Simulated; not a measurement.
Run report: MnO, geometry relaxation (part 1 of 2)

- system: MnO (Fm-3m, 4 atoms in the cell)
- method: DFT with r2SCAN, PAW plane waves, spin-polarised

The structure is a generated one, with these elements put on the sites of a known structure type; it need not be a known phase. Figures and captions count atoms from 1; the log counts them from 0 in places.

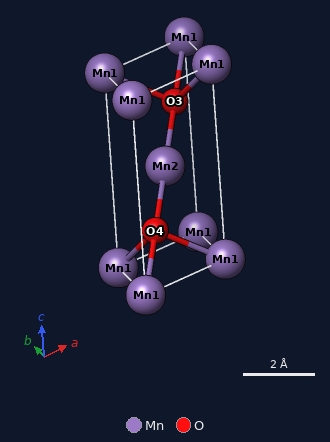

**Figure 1.** The structure as given in the input (ball-and-stick view of the reduced cell, seen slightly off an axis; atoms are numbered from 1 in the order of the input).

Input file:
```yaml
crystal:
  lattice:
    - [4.53345139, 2.26672569, 2.26672569]
    - [2.26672569, 4.53345139, 2.26672569]
    - [2.26672569, 2.26672569, 4.53345139]
  atoms:
    - { symbol: Mn, position: [0.0, 0.0, 0.0], spin: 4.5 }
    - { symbol: Mn, position: [0.5, 0.5, 0.5], spin: 4.5 }
    - { symbol: O, position: [0.25, 0.25, 0.25] }
    - { symbol: O, position: [0.75, 0.75, 0.75] }
  symmetry: { detect: false, time_reversal: true }
kpoints:
  mp_grid: { grid: [7, 7, 7], shift: [0, 0, 0] }
magnetization:
  spin_polarized: true
scf:
  occupations: { method: fermi_dirac }
  lower_state_search: "off"
hamiltonian:
  pseudopotentials: { kind: paw }
  xc: r2scan
basis:
  ecutwfc: 500
  fft_grid_basis: typed
relax:
  max_steps: 60
  cell: { p_target: 0.0 }
  f_tol: 0.03
output:
  forces: true
  stress: true
  eigenvalues: true
  bader: true
  populations: true
  elf: true
  write_potential: true
  volumetric_format: npy
  dos:
    e_range: [-12, 8]
    de: 0.05
    projected: { site_lists: { Mn: [Mn], O: [O] } }
  write_density: true
checkpoint:
  read: saved_state
```

Machine: 2 threads of Arm Neoverse V1, 24 GiB of memory available, shared host.

Launch command:
```bash
dft run input.yaml --threads 2 --pin off --max-ram 4096MiB --backend cpu --events-out ev --progress --plain --runs-dir out
```

Log:
```
the start keeps a symmetry that the run doesn't impose, so 4 atoms are moved at random by 1.00e-2 Å, to let the relaxation leave a saddle point. relax.escape_saddle: false keeps them in place
Engine: dft, aarch64-unknown-linux-gnu
Pseudopotentials: kind: paw
Pseudopotential: Mn, paw, valence charge 15, recommended cutoff 500 eV (meta_gga), Mn.paw
Pseudopotential: O, paw, valence charge 6, recommended cutoff 500 eV (meta_gga), O.paw
Functional definition: r2SCAN
  parameter k0 = 0.174
  parameter k1 = 0.065
  parameter a1 = 4.9479
  exchange = r2scan_x(k0 = k0, k1 = k1, a1 = a1)
  correlation = r2scan_c
Crystal: 4 atoms, lattice volume = 46.586 Å³
Basis set: ecut = 500 eV, 1189 PW (Γ), exchange–correlation on 180×180×180 points (64 copies of the dense FFT grid, shifted against one another)
Bands: 31, of which v1, the nominal top of the filled ones, is band 21 counted from 1 (20 counted from 0)
Symmetry: 1 space group operations
k-points: 172 of 343 (time reversal used)
Non-local potential: Mn, projectors of the file, l = 0: 3, l = 1: 2, l = 2: 3, l = 3: 1
Non-local potential: O, projectors of the file, l = 0: 2, l = 1: 2, l = 2: 1
PAW form: soft (Blöchl's): semilocal exchange-correlation on the pseudo side does not see the compensation charge
PAW frozen core: Mn, regenerated for the run's functional (the file was generated under x = pbe(κ = 0.804, μ = 0.2195149727645171), c = pbe(β = 0.06672455060314922))
PAW frozen core: O, regenerated for the run's functional (the file was generated under x = pbe(κ = 0.804, μ = 0.2195149727645171), c = pbe(β = 0.06672455060314922))
PAW one-centre angular grid: Mn, 590 points (default); XC on 160 Gauss nodes
PAW one-centre angular grid: O, 302 points (default); XC on 160 Gauss nodes
Initial density: read from a saved state, or passed on in memory by an earlier SCF of this step, an earlier step, the calling program or the single point that the run made first
Starting moments: Σ|m| = 9 μB on 2 of 4 sites; this step starts from the density that it was given
Initial wavefunctions: pseudopotential atomic-orbital guess
Functional: x = r2scan, c = r2scan; τ floored in thin density (d = 2e-4 eV/Å³)
iter 1 solved again at ethr=2.51e-6 eV; its pass at ethr=3.10e-3 eV (dr2=1.06e-3 eV) is discarded
SCF iter   1: F=-8947.280249 eV  HF=-8946.693836 eV  |F-HF|=5.86e-1  |Δ(HF+E_count)|=         —  Δρ=8.59e-3 (↑8.59e-3 ↓7.20e-3)  dr2=1.05e-3  dr2_τ=9.33e-3  dr2_m=2.44e-2  M=0.000 μB ∫|m|=9.388 μB  β_m=0.30  ethr=2.51e-6  ⟨swp⟩=2.0  Hψ=60877  notcnv=0
preconditioner: auto → none  [insulator: Δε(μ)=1.315 eV  Ē_g=12.171 eV  σ=0.100 eV  W_gap=0.99  n_scr=16 (ndim 8)  ℏωp=27.7 eV  f_vac=0.000  D(μ)=0.00/eV (n_scr^D=0)  ε∞_Penn≈6.2]
SCF iter   2: F=-8947.310252 eV  HF=-8947.184356 eV  |F-HF|=1.26e-1  |Δ(HF+E_count)|=   4.91e-1  Δρ=6.25e-3 (↑6.25e-3 ↓5.25e-3)  dr2=4.12e-4  dr2_τ=4.33e-3  dr2_m=1.31e-2  M=0.000 μB ∫|m|=9.383 μB  β_m=0.30  ethr=2.51e-6  ⟨swp⟩=2.8  Hψ=25461  notcnv=0  κ⁻¹=1.0e0(r=1)
SCF iter   3: F=-8947.314887 eV  HF=-8947.247028 eV  |F-HF|=6.79e-2  |Δ(HF+E_count)|=   6.27e-2  Δρ=4.43e-3 (↑4.43e-3 ↓3.74e-3)  dr2=1.64e-4  dr2_τ=2.17e-3  dr2_m=6.62e-3  M=0.000 μB ∫|m|=9.385 μB  β_m=0.30  ethr=9.81e-7  ⟨swp⟩=2.0  Hψ=22534  notcnv=0  κ⁻¹=3.2e-1(r=2)
SCF iter   4: F=-8947.317203 eV  HF=-8947.279310 eV  |F-HF|=3.79e-2  |Δ(HF+E_count)|=   3.23e-2  Δρ=3.09e-3 (↑3.09e-3 ↓2.68e-3)  dr2=6.24e-5  dr2_τ=1.06e-3  dr2_m=3.37e-3  M=0.000 μB ∫|m|=9.386 μB  β_m=0.30  ethr=3.90e-7  ⟨swp⟩=2.0  Hψ=22702  notcnv=0  κ⁻¹=5.1e-2(r=3)
SCF iter   5: F=-8947.318382 eV  HF=-8947.297874 eV  |F-HF|=2.05e-2  |Δ(HF+E_count)|=   1.86e-2  Δρ=2.10e-3 (↑2.10e-3 ↓1.95e-3)  dr2=1.25e-5  dr2_τ=5.07e-4  dr2_m=1.73e-3  M=-0.000 μB ∫|m|=9.386 μB  β_m=0.30  ethr=1.49e-7  ⟨swp⟩=2.0  Hψ=21302  notcnv=0  κ⁻¹=1.0e-2(r=4)
SCF iter   6: F=-8947.319028 eV  HF=-8947.308287 eV  |F-HF|=1.07e-2  |Δ(HF+E_count)|=   1.04e-2  Δρ=1.45e-3 (↑1.45e-3 ↓1.44e-3)  dr2=2.09e-6  dr2_τ=2.47e-4  dr2_m=8.90e-4  M=-0.000 μB ∫|m|=9.387 μB  β_m=0.30  ethr=2.97e-8  ⟨swp⟩=2.0  Hψ=18525  notcnv=0  κ⁻¹=4.9e-4(r=5)
SCF iter   7: F=-8947.319362 eV  HF=-8947.313765 eV  |F-HF|=5.60e-3  |Δ(HF+E_count)|=   5.48e-3  Δρ=1.03e-3 (↑1.03e-3 ↓1.03e-3)  dr2=2.89e-7  dr2_τ=1.24e-4  dr2_m=4.53e-4  M=-0.000 μB ∫|m|=9.387 μB  β_m=0.30  ethr=4.98e-9  ⟨swp⟩=3.0  Hψ=21771  notcnv=0
Mixer restart at iter 7: flushing history
spin-set hold released at iteration 7 (site moments contracting): the magnetisation degrees of freedom join the quasi-Newton model from the next iteration; the mixer history was flushed
SCF iter   8: F=-8947.319535 eV  HF=-8947.316602 eV  |F-HF|=2.93e-3  |Δ(HF+E_count)|=   2.84e-3  Δρ=7.36e-4 (↑7.36e-4 ↓7.33e-4)  dr2=3.78e-7  dr2_τ=6.21e-5  dr2_m=2.30e-4  M=-0.000 μB ∫|m|=9.387 μB  β_m=0.30  ethr=2.38e-10  ⟨swp⟩=10.2  Hψ=89415  notcnv=0  κ⁻¹=1.0e0(r=1)
SCF iter   9: F=-8947.319725 eV  HF=-8947.319722 eV  |F-HF|=3.35e-6  |Δ(HF+E_count)|=   3.12e-3  Δρ=4.04e-5 (↑4.04e-5 ↓3.51e-5)  dr2=3.77e-7  dr2_τ=4.57e-8  dr2_m=4.32e-7  M=-0.000 μB ∫|m|=9.387 μB  β_m=0.30  ethr=6.89e-10  ⟨swp⟩=3.0  Hψ=28529  notcnv=0  κ⁻¹=2.4e-4(r=2)
SCF iter  10: F=-8947.319726 eV  HF=-8947.319725 eV  |F-HF|=1.18e-6  |Δ(HF+E_count)|=   2.57e-6  Δρ=2.38e-5 (↑2.09e-5 ↓2.38e-5)  dr2=8.38e-8  dr2_τ=1.77e-8  dr2_m=1.61e-7  M=-0.000 μB ∫|m|=9.387 μB  β_m=0.30  ethr=2.38e-10  ⟨swp⟩=6.0  Hψ=58647  notcnv=0  κ⁻¹=1.8e-4(r=3)
SCF iter  11: F=-8947.319726 eV  HF=-8947.319726 eV  |F-HF|=2.62e-7  |Δ(HF+E_count)|=   1.07e-6  Δρ=1.27e-5 (↑1.15e-5 ↓1.27e-5)  dr2=1.73e-8  dr2_τ=4.53e-9  dr2_m=5.19e-8  M=-0.000 μB ∫|m|=9.388 μB  ethr=2.00e-10  ⟨swp⟩=7.9  Hψ=60958  notcnv=0
WARN: the starting moments were not kept: 1 of 2 ended reversed and 1 kept their direction, counting a site from 0.1 of the cell's largest site moment. The largest reversed, site 1 (counted from 0, in the order of the report's site_moments_mub), started with +4.5 μB and closes at -4.3e0 μB in its sphere. The net magnetisation is 9.8e-9 μB in size, at most 0.1 of the 9 μB that the starting moments add up to as vectors. The SCF closed on another magnetic arrangement than the starting moments describe; that does not show which of the two is lower. This SCF took its magnetisation from a saved state (the deck's checkpoint.read, a session's seed or a resume), or from the single point or search that the run made first, and not from the starting moments. Where the run's atoms have moved since that state, how it is taken is a key of its own (checkpoint.density_extrapolation: follow_atoms, where typed, takes the whole of its magnetisation to them with its atoms, but for some exceptions; the density_extrapolation keyword of a session's seed is the same key). To be rid of a resumed run's state, run its deck in a fresh run directory. To be rid of the state of a single point that the run made first, give starting moments in the input or, where a deck that gives them still makes one, type scf.lower_state_search: off. To try another start, run it without that state.
SCF 1 converged in 11 iterations: F = -8947.319726 eV  dr2 = 1.73e-8
  greatest PAW one-centre occupation: 1.006 electrons in one spin orbital (limit 2), on the Mn atom at site 1 (counted from 0), in its partial waves of l = 1
Initial density: handed on by an earlier stage of this run
Initial wavefunctions: those handed on with the density
iter 1 solved again at ethr=5.23e-6 eV; its pass at ethr=3.10e-3 eV (dr2=2.20e-3 eV) is discarded
SCF iter   1: F=-8947.315598 eV  HF=-8947.260142 eV  |F-HF|=5.55e-2  |Δ(HF+E_count)|=         —  Δρ=1.25e-2 (↑1.07e-2 ↓1.25e-2)  dr2=2.21e-3  dr2_τ=4.82e-3  dr2_m=5.70e-2  M=0.000 μB ∫|m|=9.387 μB  β_m=0.30  ethr=5.23e-6  ⟨swp⟩=1.6  Hψ=42714  notcnv=0
preconditioner: auto → none  [insulator: Δε(μ)=1.485 eV  Ē_g=12.165 eV  σ=0.100 eV  W_gap=1.00  n_scr=16 (ndim 8)  ℏωp=27.7 eV  f_vac=0.000  D(μ)=0.00/eV (n_scr^D=0)  ε∞_Penn≈6.2]
SCF iter   2: F=-8947.317599 eV  HF=-8947.295083 eV  |F-HF|=2.25e-2  |Δ(HF+E_count)|=   3.49e-2  Δρ=8.59e-3 (↑7.74e-3 ↓8.59e-3)  dr2=5.24e-4  dr2_τ=7.22e-4  dr2_m=2.83e-2  M=0.000 μB ∫|m|=9.387 μB  β_m=0.30  ethr=5.23e-6  ⟨swp⟩=2.0  Hψ=20885  notcnv=0  κ⁻¹=1.0e0(r=1)
SCF iter   3: F=-8947.318554 eV  HF=-8947.314845 eV  |F-HF|=3.71e-3  |Δ(HF+E_count)|=   1.98e-2  Δρ=3.32e-3 (↑3.32e-3 ↓3.08e-3)  dr2=3.82e-5  dr2_τ=1.28e-4  dr2_m=4.34e-3  M=0.000 μB ∫|m|=9.387 μB  β_m=0.30  ethr=1.25e-6  ⟨swp⟩=2.0  Hψ=20154  notcnv=0  κ⁻¹=2.0e-1(r=2)
SCF iter   4: F=-8947.318655 eV  HF=-8947.318640 eV  |F-HF|=1.58e-5  |Δ(HF+E_count)|=   3.79e-3  Δρ=4.67e-4 (↑4.32e-4 ↓4.67e-4)  dr2=6.72e-5  dr2_τ=2.12e-6  dr2_m=3.50e-5  M=0.000 μB ∫|m|=9.387 μB  β_m=0.30  ethr=9.10e-8  ⟨swp⟩=2.0  Hψ=17888  notcnv=0  κ⁻¹=3.0e-3(r=3)
SCF iter   5: F=-8947.318680 eV  HF=-8947.318663 eV  |F-HF|=1.70e-5  |Δ(HF+E_count)|=   2.38e-5  Δρ=2.07e-4 (↑1.29e-4 ↓2.07e-4)  dr2=3.56e-6  dr2_τ=2.86e-7  dr2_m=9.67e-6  M=0.000 μB ∫|m|=9.387 μB  β_m=0.30  ethr=9.10e-8  ⟨swp⟩=2.0  Hψ=17118  notcnv=0  κ⁻¹=5.9e-4(r=4)
SCF iter   6: F=-8947.318683 eV  HF=-8947.318677 eV  |F-HF|=6.23e-6  |Δ(HF+E_count)|=   1.36e-5  Δρ=1.09e-4 (↑6.98e-5 ↓1.09e-4)  dr2=7.41e-7  dr2_τ=1.38e-7  dr2_m=3.33e-6  M=0.000 μB ∫|m|=9.387 μB  β_m=0.30  ethr=8.48e-9  ⟨swp⟩=2.0  Hψ=17269  notcnv=0  κ⁻¹=5.2e-5(r=5)
SCF iter   7: F=-8947.318685 eV  HF=-8947.318684 eV  |F-HF|=4.82e-7  |Δ(HF+E_count)|=   7.19e-6  Δρ=3.29e-5 (↑3.29e-5 ↓2.47e-5)  dr2=7.92e-8  dr2_τ=1.71e-8  dr2_m=3.28e-7  M=0.000 μB ∫|m|=9.387 μB  β_m=0.30  ethr=2.38e-10  ⟨swp⟩=6.5  Hψ=65035  notcnv=0  κ⁻¹=7.9e-6(r=6)
SCF iter   8: F=-8947.318685 eV  HF=-8947.318685 eV  |F-HF|=1.00e-7  |Δ(HF+E_count)|=   5.34e-7  Δρ=1.93e-5 (↑1.93e-5 ↓1.41e-5)  dr2=2.79e-8  dr2_τ=4.53e-9  dr2_m=1.12e-7  M=0.000 μB ∫|m|=9.387 μB  β_m=0.30  ethr=1.89e-10  ⟨swp⟩=8.5  Hψ=61285  notcnv=0  κ⁻¹=2.1e-6(r=7)
SCF iter   9: F=-8947.318685 eV  HF=-8947.318685 eV  |F-HF|=1.71e-8  |Δ(HF+E_count)|=   1.42e-7  Δρ=8.57e-6 (↑8.57e-6 ↓7.95e-6)  dr2=1.96e-9  dr2_τ=9.91e-10  dr2_m=2.83e-8  M=0.000 μB ∫|m|=9.387 μB  ethr=6.63e-11  ⟨swp⟩=8.0  Hψ=59453  notcnv=0
the starting moments were not kept: 1 of 2 ended reversed and 1 kept their direction, counting a site from 0.1 of the cell's largest site moment. The largest reversed, site 1 (counted from 0, in the order of the report's site_moments_mub), started with +4.5 μB and closes at -4.3e0 μB in its sphere. The net magnetisation is 3.2e-6 μB in size, at most 0.1 of the 9 μB that the starting moments add up to as vectors.
SCF 2 converged in 9 iterations: F = -8947.318685 eV  dr2 = 1.96e-9
[... from here on the iterations of each SCF are left out, up to the last one ...]
relax step   1: F+E_penalty+E_count = -8947.31868492 eV  Δ(F+E_penalty+E_count) = +0.000e0 eV  max|allowed force component| = 8.056e-2 eV/Å  Δτ_max = 0.0000 Å  P = -11.007 GPa  Ω = 46.586 Å³  (9 SCF iters, dr2 threshold 1.00e-7 eV, accepted)
Crystal: 4 atoms, lattice volume = 43.668 Å³
Basis set: ecut = 500 eV, 1111 PW (Γ), exchange–correlation on 180×180×180 points (64 copies of the dense FFT grid, shifted against one another)
preconditioner: auto → none  [insulator: Δε(μ)=1.560 eV  Ē_g=12.551 eV  σ=0.100 eV  W_gap=1.00  n_scr=16 (ndim 8)  ℏωp=28.7 eV  f_vac=0.000  D(μ)=0.00/eV (n_scr^D=0)  ε∞_Penn≈6.2]
the starting moments were not kept: 1 of 2 ended reversed and 1 kept their direction, counting a site from 0.1 of the cell's largest site moment. The largest reversed, site 1 (counted from 0, in the order of the report's site_moments_mub), started with +4.5 μB and closes at -4.2e0 μB in its sphere. The net magnetisation is 1.9e-7 μB in size, at most 0.1 of the 9 μB that the starting moments add up to as vectors.
SCF 3 converged in 9 iterations: F = -8947.457775 eV  dr2 = 1.51e-8
relax step   2: F+E_penalty+E_count = -8947.45777464 eV  Δ(F+E_penalty+E_count) = -1.391e-1 eV  max|allowed force component| = 2.539e-2 eV/Å  Δτ_max = 0.0084 Å  P = -2.593 GPa  Ω = 43.668 Å³  energy of the carried Pulay correction = +3.004e-3 eV  (9 SCF iters, dr2 threshold 4.00e-7 eV, accepted)
Crystal: 4 atoms, lattice volume = 42.886 Å³
Basis set: ecut = 500 eV, 1093 PW (Γ), exchange–correlation on 180×180×180 points (64 copies of the dense FFT grid, shifted against one another)
preconditioner: auto → none  [insulator: Δε(μ)=1.714 eV  Ē_g=12.721 eV  σ=0.100 eV  W_gap=1.00  n_scr=16 (ndim 8)  ℏωp=28.9 eV  f_vac=0.000  D(μ)=0.00/eV (n_scr^D=0)  ε∞_Penn≈6.2]
the starting moments were not kept: 1 of 2 ended reversed and 1 kept their direction, counting a site from 0.1 of the cell's largest site moment. The largest reversed, site 1 (counted from 0, in the order of the report's site_moments_mub), started with +4.5 μB and closes at -4.2e0 μB in its sphere. The net magnetisation is 1.4e-8 μB in size, at most 0.1 of the 9 μB that the starting moments add up to as vectors.
SCF 4 converged in 8 iterations: F = -8947.464238 eV  dr2 = 5.89e-8
relax step   3: F+E_penalty+E_count = -8947.46423780 eV  Δ(F+E_penalty+E_count) = -6.463e-3 eV  max|allowed force component| = 4.818e-3 eV/Å  Δτ_max = 0.0074 Å  P = +0.364 GPa  Ω = 42.886 Å³  energy of the carried Pulay correction = +3.843e-3 eV  (8 SCF iters, dr2 threshold 4.00e-7 eV, accepted)
Crystal: 4 atoms, lattice volume = 42.948 Å³
Basis set: ecut = 500 eV, 1087 PW (Γ), exchange–correlation on 180×180×180 points (64 copies of the dense FFT grid, shifted against one another)
preconditioner: auto → none  [insulator: Δε(μ)=1.721 eV  Ē_g=12.718 eV  σ=0.100 eV  W_gap=1.00  n_scr=16 (ndim 8)  ℏωp=28.9 eV  f_vac=0.000  D(μ)=0.00/eV (n_scr^D=0)  ε∞_Penn≈6.2]
the starting moments were not kept: 1 of 2 ended reversed and 1 kept their direction, counting a site from 0.1 of the cell's largest site moment. The largest reversed, site 1 (counted from 0, in the order of the report's site_moments_mub), started with +4.5 μB and closes at -4.2e0 μB in its sphere. The net magnetisation is 9.4e-10 μB in size, at most 0.1 of the 9 μB that the starting moments add up to as vectors.
SCF 5 converged in 6 iterations: F = -8947.464506 eV  dr2 = 6.35e-8
  Residual-converged pass: ⟨swp⟩=1.0  Hψ=12044  notcnv=0  max |occ|·‖R‖ = 7.1e-9 eV (tolerance 1.0e-8 eV)  dr2=6.35e-8  dr2_τ=1.09e-8  dr2_m=1.84e-7  dr2_onsite=2.44e-7  max |Δocc| = 7.5e-13
relax step   4: F+E_penalty+E_count = -8947.46450559 eV  Δ(F+E_penalty+E_count) = -2.678e-4 eV  max|allowed force component| = 1.083e-3 eV/Å  Δτ_max = 0.0010 Å  P = +0.040 GPa  Ω = 42.948 Å³  energy of the carried Pulay correction = +3.775e-3 eV  (6 SCF iters, dr2 threshold 4.00e-7 eV, accepted)
Crystal: 4 atoms, lattice volume = 42.965 Å³
preconditioner: auto → none  [insulator: Δε(μ)=1.727 eV  Ē_g=12.715 eV  σ=0.100 eV  W_gap=1.00  n_scr=16 (ndim 8)  ℏωp=28.9 eV  f_vac=0.000  D(μ)=0.00/eV (n_scr^D=0)  ε∞_Penn≈6.2]
the starting moments were not kept: 1 of 2 ended reversed and 1 kept their direction, counting a site from 0.1 of the cell's largest site moment. The largest reversed, site 1 (counted from 0, in the order of the report's site_moments_mub), started with +4.5 μB and closes at -4.2e0 μB in its sphere. The net magnetisation is 2.6e-11 μB in size, at most 0.1 of the 9 μB that the starting moments add up to as vectors.
SCF 6 converged in 5 iterations: F = -8947.464526 eV  dr2 = 1.94e-8
relax step   5: F+E_penalty+E_count = -8947.46452644 eV  Δ(F+E_penalty+E_count) = -2.085e-5 eV  max|allowed force component| = 1.016e-4 eV/Å  Δτ_max = 0.0003 Å  P = -0.003 GPa  Ω = 42.965 Å³  energy of the carried Pulay correction = +3.757e-3 eV  (5 SCF iters, dr2 threshold 9.87e-8 eV, accepted)
Basis set: ecut = 500 eV, 1093 PW (Γ), exchange–correlation on 160×160×160 points (64 copies of the dense FFT grid, shifted against one another)
Initial wavefunctions: pseudopotential atomic-orbital guess (no wavefunctions were taken with the density)
iter 1 solved again at ethr=9.82e-9 eV; its pass at ethr=3.10e-3 eV (dr2=4.13e-6 eV) is discarded
```

The run behind this (4 atoms in its input) took 10 min (wall time) on 2 threads of Arm Neoverse V1. The machine was shared with other jobs. The program was a development build.
